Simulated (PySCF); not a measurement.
**Excited-state calculation, with input and output: C5H8OSi2**

C5H8OSi2, computed with TDDFT BLYP/MINI, vertical, gas phase, core orbitals frozen in the response (PySCF 2.14.0).

The geometry comes from this level: GFN2-xTB. It belongs to a series of runs on one base structure; here: BLYP/MINI; 1 states.

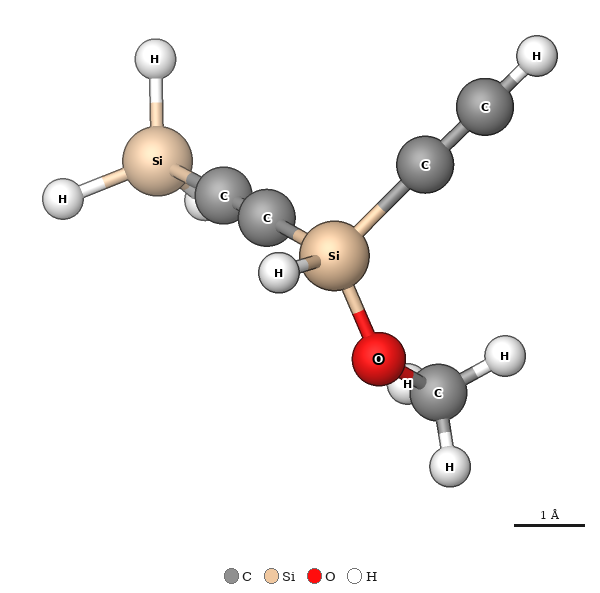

Figure 1. The input geometry (ball-and-stick view, seen at a tilt).

The input:
```
{"job": {"kind": "uv", "xc": "BLYP", "basis": "MINI", "nstates": 1, "ntriplets": 5, "tda": false}, "charge": 0, "multiplicity": 1}
C     -1.774463     2.777178    -1.110558
C     -1.248523     1.705999    -1.255147
Si    -0.467961     0.032656    -1.477491
C      0.952300     0.012935    -0.277655
C      1.858062    -0.032675     0.525032
Si     3.243198    -0.097692     1.747433
O     -1.514539    -1.180691    -1.200792
C     -2.224009    -1.506453    -0.048051
H     -2.229480     3.718109    -0.986137
H     -0.109110    -0.268619    -2.855374
H      2.703364    -0.580543     3.022758
H      3.794150     1.251585     1.897845
H      4.261982    -1.021521     1.240629
H     -2.788717    -2.418683    -0.246436
H     -2.917492    -0.704802     0.219673
H     -1.546362    -1.677839     0.792860
```

The first line tells a small driver script what to run in PySCF; the rest is the geometry in Å.

Launch command:
```bash
OMP_NUM_THREADS=1 python <driver script> task.json out
```

The program's output:
```
coarse grid: 14728 points
cycle   1  E = -843.7681104647  dE =  7.984e-01  |g| = 5.772e-01  |ddm| = 6.347e+00
cycle   2  E = -842.9433070417  dE =  8.248e-01  |g| = 1.890e+00  |ddm| = 3.933e+00
cycle   3  E = -843.8828661187  dE = -9.396e-01  |g| = 1.758e-01  |ddm| = 3.138e+00
cycle   4  E = -843.8937349087  dE = -1.087e-02  |g| = 1.041e-01  |ddm| = 5.926e-01
cycle   5  E = -843.8954944578  dE = -1.760e-03  |g| = 7.958e-02  |ddm| = 2.235e-01
cycle   6  E = -843.8974730972  dE = -1.979e-03  |g| = 9.105e-03  |ddm| = 9.936e-02
cycle   7  E = -843.8974871779  dE = -1.408e-05  |g| = 7.197e-03  |ddm| = 2.115e-02
cycle   8  E = -843.8975020377  dE = -1.486e-05  |g| = 1.819e-03  |ddm| = 1.035e-02
cycle   9  E = -843.8975031955  dE = -1.158e-06  |g| = 1.368e-04  |ddm| = 3.603e-03
final grid: 134080 points
cycle  10  E = -843.9570980015  dE = -5.186e-06  |g| = 1.580e-03  |ddm| = 1.257e-02
cycle  11  E = -843.9570977133  dE =  2.881e-07  |g| = 1.972e-03  |ddm| = 6.740e-03
cycle  12  E = -843.9570984748  dE = -7.615e-07  |g| = 1.372e-03  |ddm| = 3.987e-03
cycle  13  E = -843.9570990230  dE = -5.481e-07  |g| = 1.635e-04  |ddm| = 1.732e-03
cycle  14  E = -843.9570990317  dE = -8.746e-09  |g| = 4.216e-05  |ddm| = 2.866e-04
cycle  15  E = -843.9570990323  dE = -5.259e-10  |g| = 1.466e-05  |ddm| = 9.628e-05
```

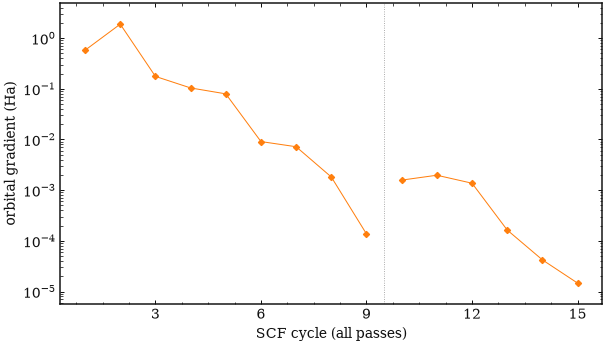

Figure 2. Convergence of the self-consistent field: orbital gradient against the SCF cycle. The dotted line marks the change from a coarse to the final integration grid. The first 9 cycles use a coarse grid, the final grid takes over at cycle 10, and the field converges after 15 cycles in all.

```
converged SCF energy = -843.9570990323

Static polarisability (au): isotropic 74.750, principal 51.058 71.038 102.156

Singlet excitations
state   eV       nm        f      main configurations
  1   4.9491    250.5   0.00326   H->L 0.99

Triplet excitations (Tamm-Dancoff, eV): 4.7107 4.8790 5.0976 5.2728 5.3636
```

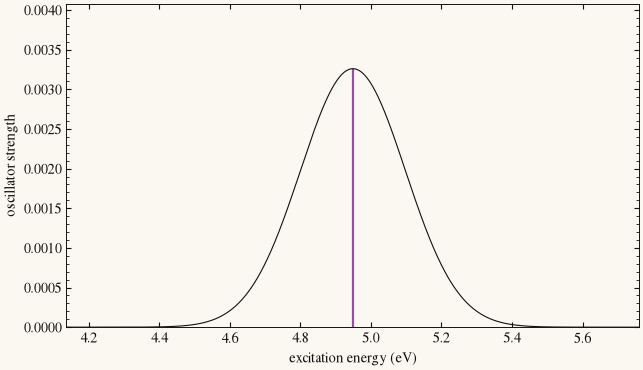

Figure 3. Computed excitations as sticks (degenerate states added up, dark ones marked on the axis), with a Gaussian envelope of 0.35 eV full width at half maximum, scaled to the tallest. Of the 1 states the lowest lies at 4.95 eV (f = 0.003); the strongest line is at 4.95 eV, or 251 nm (f = 0.003).

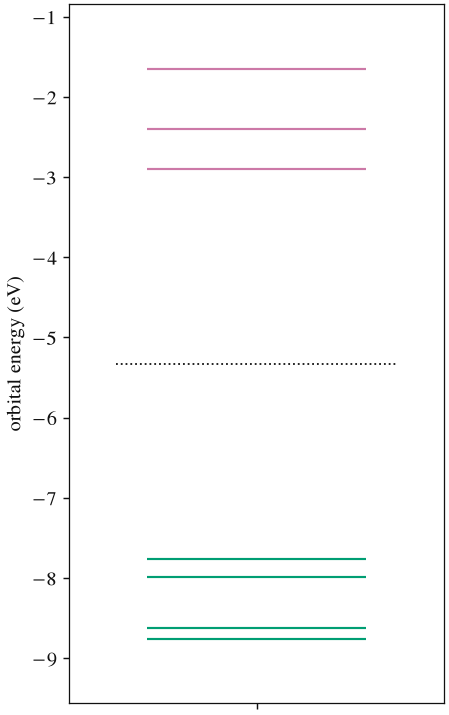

Figure 4. Orbital energies near the frontier; the dotted line parts filled from empty levels, and levels within 0.02 eV of each other stand side by side. Highest filled −7.76 eV, lowest empty −2.91 eV, 4.85 eV apart.

Key numbers:

```tsv
quantity	value
outcome	converged
total energy	−843.957099 hartree
HOMO	−7.76 eV
LUMO	−2.91 eV
dipole moment	1.51 D
mean polarisability	74.75 a.u.
lowest singlet excitation	4.95 eV
hardware	1 CPU thread, shared host
wall time	9.5 s
peak memory	0.4 GiB
```

Notes:

Settings chosen away from the usual ones: BLYP/MINI; 1 states.

Hardware: one thread of Intel Xeon Platinum 8375C. The machine was shared with other jobs.
